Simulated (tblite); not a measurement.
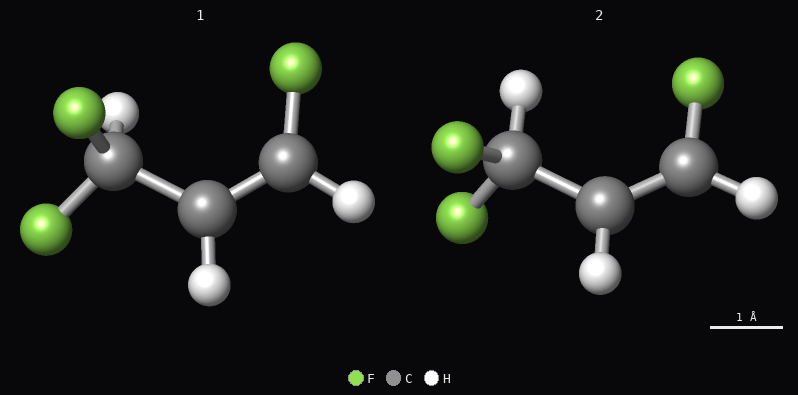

Two geometries of C₃H₃F₃, drawn at one scale. One is the start of a relaxation, the other its converged end. The picture is a ball-and-stick view, seen face on.

Theory: tblite 0.8.0, GFN2-xTB geometry optimisation, gas phase. 

**Which of the two is the end point?**

Structure 2 is the relaxed one. After 55 geometry steps the energy has fallen by 16.1 kJ/mol. The atom that moves furthest after the best rigid fit is an F atom (0.56 Å). Largest moves by element: F 0.56 Å, H 0.52 Å, C 0.16 Å. Near-neighbour distances that change, for instance: C–F 1.399 → 1.357 Å, C–F 1.348 → 1.334 Å, C–H 1.091 → 1.080 Å, C–C 1.509 → 1.498 Å. Bond angles that change, for instance: C–C–H 118.5° → 125.4°, F–C–H 117.5° → 112.2°, C–C–H 120.0° → 116.1°. Among other motions, groups turn about C–C by about 45°. The run took 1.4 s on 1 thread of Intel(R) Xeon(R) Processor @ 2.50GHz, on a shared host.
